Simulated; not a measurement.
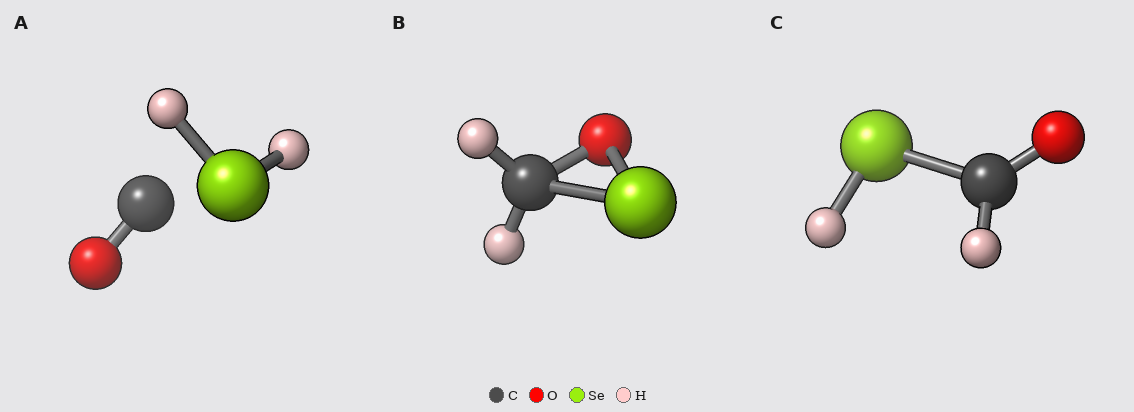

3 stationary structures of one formula. Geometries: PBE-D4/def2-SVP. Electronic energies: PBE-D4/def2-SVP, without zero-point energy. No frequency run is at hand to confirm each as a minimum.

Which structure is the most stable?

C is lowest (Cs); A lies 55.8 kJ/mol above it (C1), B lies 148.1 kJ/mol above it (Cs).

Cost: 3 timed runs behind this (inputs of 5 atoms) took 10 to 46 s of wall time each, on 2 threads of Arm Neoverse V1. The hosts were shared, so the times are rough. The program was a development build.
